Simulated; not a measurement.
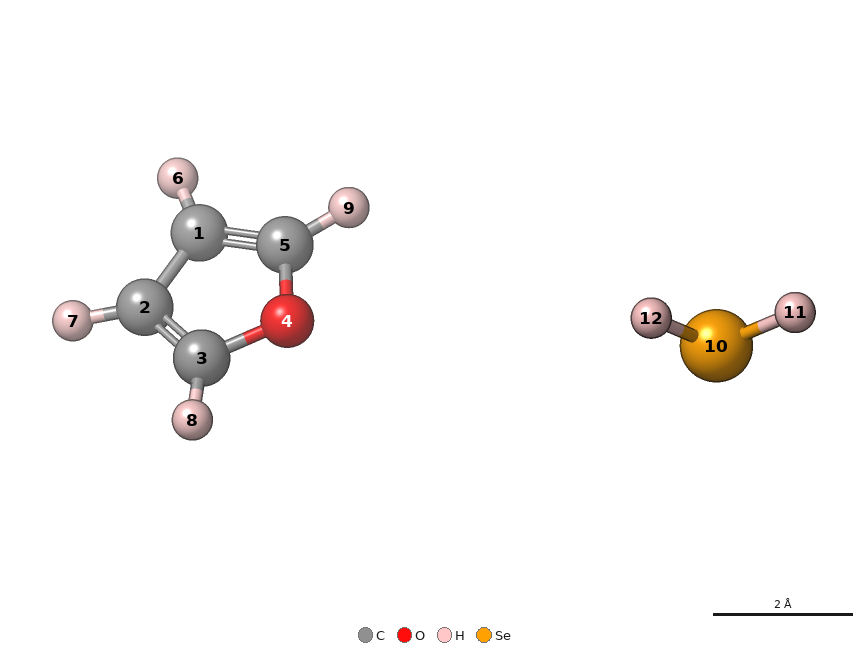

Simulated data, not a measurement (program: the program).

Orthographic view. Atoms fade into the background with distance from the viewer. Geometry: a pair of rigid molecules at a changed separation.

Write the connection table.

C1: C2, C5, H6
C2: C1, C3, H7
C3: C2, O4, H8
O4: C3, C5
C5: C1, O4, H9
Se10: H11, H12
(terminal hydrogens appear only as neighbours)

The PBE-D4/def2-TZVPPD run behind this (12 atoms in its input) needed 10 s of wall time on one NVIDIA H100 GPU, with 2 threads of AMD EPYC 7R13. The host and GPU were shared with other jobs. The program was a development build.
